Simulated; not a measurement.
**Y5N: one candidate of a structure search**

The task: take a trial cell of Y5N to zero force and stress.

Method: DFT PBE, scalar-relativistic, plane waves, PAW.

## (1) The starting structure

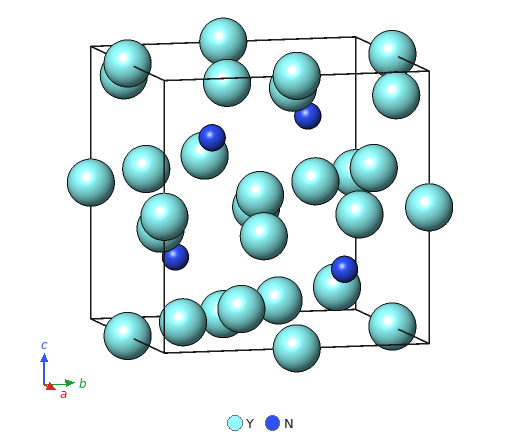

The starting structure, seen slightly off an axis (yttrium teal, nitrogen blue). The cell drawn here is the conventional one.

As a file:

```cif
data_structure
_symmetry_space_group_name_H-M 'F-43m'
_symmetry_Int_Tables_number 216
_cell_length_a 8.1533
_cell_length_b 8.1533
_cell_length_c 8.1533
_cell_angle_alpha 90.000
_cell_angle_beta 90.000
_cell_angle_gamma 90.000
_cell_volume 542.00
loop_
_atom_site_label
_atom_site_type_symbol
_atom_site_symmetry_multiplicity
_atom_site_Wyckoff_symbol
_atom_site_fract_x
_atom_site_fract_y
_atom_site_fract_z
_atom_site_occupancy
Y1 Y 16 e 0.09739 0.40261 0.59739 1
Y2 Y 4 b 0.50000 0.00000 0.00000 1
N1 N 4 c 0.25000 0.25000 0.25000 1
```

A structure generator made this guess: random cell by space group and Wyckoff sites (F-43m, No. 216). Its size is a rough estimate.

## (2) A first look at the guess

input.yaml reads:

```yaml
crystal:
  lattice:
    - [0.0, 4.07664704, 4.07664704]
    - [4.07664704, 0.0, 4.07664704]
    - [4.07664704, 4.07664704, 0.0]
  atoms:
    - { symbol: "Y", position: [0.09738612, 0.09738612, 0.09738612] }
    - { symbol: "Y", position: [0.09738612, 0.09738612, 0.70784165] }
    - { symbol: "Y", position: [0.09738612, 0.70784165, 0.09738612] }
    - { symbol: "Y", position: [0.70784165, 0.09738612, 0.09738612] }
    - { symbol: "Y", position: [0.5, 0.5, 0.5] }
    - { symbol: "N", position: [0.75, 0.75, 0.75] }
basis:
  ecutwfc: 420
kpoints:
  mp_grid: { grid: [4, 4, 4] }
hamiltonian:
  xc: pbe
scf:
  occupations: { method: gaussian, width: 0.1 }
  lower_state_search: "off"
output:
  forces: true
  stress: true
  eigenvalues: true
```

On the command line:

```sh
dft run input.yaml --threads 1 --pin off --max-ram 2560MiB --backend cpu --events-out ev --progress --plain --runs-dir out
```

Output, shortened:

```text
Warning: RAYON_NUM_THREADS=1 ignored (pool sized by the plan → 1); use --threads N
[...]
Pseudopotentials: kind: paw
Pseudopotential: Y, paw, valence charge 11, recommended cutoff 420 eV (normal), Y.paw
Pseudopotential: N, paw, valence charge 5, recommended cutoff 420 eV (normal), N.paw
Functional definition: PBE
[...]
Crystal: 6 atoms, lattice volume = 135.500 Å³
Basis set: ecut = 420 eV, 2685 PW (Γ), exchange–correlation on 80×80×80 points (8 copies of the dense FFT grid, shifted against one another)
Bands: 36, of which v1, the nominal top of the filled ones, is band 30 counted from 1 (29 counted from 0)
Symmetry: 24 space group operations
Space group: F-43m (ITA 216), of the structure as read, at distance tolerance 5.1e-5 Å
[...]
SCF converged after 7 iterations
Free energy (F): -19610.281462 eV
[...]
E sigma→0 (E₀):  -19610.267843 eV
Entropy (-TS):   -0.027237 eV (-4.539 meV/atom)
Fermi energy:    11.716125 eV
[...]
--- Forces (eV/Å), atoms counted from 1 ---
  atom   1  Y      7.82549312     7.82549312     7.82549312
  atom   2  Y     -7.82549312    -7.82549312     7.82549312
  atom   3  Y     -7.82549312     7.82549312    -7.82549312
  atom   4  Y      7.82549312    -7.82549312    -7.82549312
  atom   5  Y      0.00000000     0.00000000    -0.00000000
  atom   6  N     -0.00000000     0.00000000     0.00000000
[...]
--- Stress (GPa, compression-positive) ---
       27.298502       0.000000      -0.000000
        0.000000      27.298502       0.000000
       -0.000000       0.000000      27.298502
  P = ⅓ Tr σ = 27.2985 GPa (272.985 kbar)
--- Band table (eV; the first three rows and the last of 8) ---
[...]
```

It took 9 s on 1 thread of AMD EPYC (Zen 3), shared host; peak memory 0.35 GiB.

The probe gives pressure 27.3 GPa, largest force 13.55 eV/Å, gap on this mesh none (metal). A guess like this is first relaxed loosely on the coarse mesh.

## (3) Spin check on a coarse mesh

Changes to input.yaml since step 2:

```diff
@@ -11,3 +11,3 @@
     - { symbol: "Y", position: [0.5, 0.5, 0.5] }
-    - { symbol: "N", position: [0.75, 0.75, 0.75] }
+    - { symbol: "N", position: [0.75, 0.75, 0.75], spin: 1.0 }
 basis:
@@ -25 +25,4 @@
   eigenvalues: true
+  populations: true
+magnetization:
+  spin_polarized: true
```

On the command line:

```sh
dft run input.yaml --threads 1 --pin off --max-ram 2560MiB --backend cpu --events-out ev --progress --plain --runs-dir out
```

Output, shortened:

```text
[...]
SCF converged after 19 iterations
Magnetization: 0.0000 μB (30.0000 up, 30.0000 down)
Absolute magnetization: 0.0000 μB (∫|ρ↑−ρ↓|, with the PAW one-centre terms)
Spin contamination: 0.0000 ħ² per cell (⟨S²⟩ above its minimum at these occupations)
[...]
       -0.000000       0.000000      27.298531
  P = ⅓ Tr σ = 27.2985 GPa (272.985 kbar)
--- Band table (eV; the first three rows and the last of 16) ---
[...]
--- Löwdin populations: 6 sites ---
  site symbol       q [e]    m [muB]
     0      Y     10.9032    -0.0000
     1      Y     10.9032    -0.0000
     2      Y     10.9032    -0.0000
     3      Y     10.9032    -0.0000
     4      Y     10.4444     0.0000
     5      N      5.6194     0.0000
  spilling = 0.005394 (of n_electrons = 60.000000)
```

It took 37 s on 1 thread of AMD EPYC (Zen 3), shared host; peak memory 0.41 GiB.

By site:

```tsv
atom	Löwdin electrons
Y1	10.90
Y2	10.90
Y3	10.90
Y4	10.90
Y5	10.44
N6	5.62
```

The Löwdin counts miss 0.32 of the 60 electrons, which the atomic orbitals do not span, so they are no charges.

The same cell is solved with trial moments on N. The largest site moment that stays is 0.00 μB and the cell's total 0.00 μB. The workflow keeps spin only above 0.25 μB on a site, so the next run goes without spin.

[end of part 1 of 3]
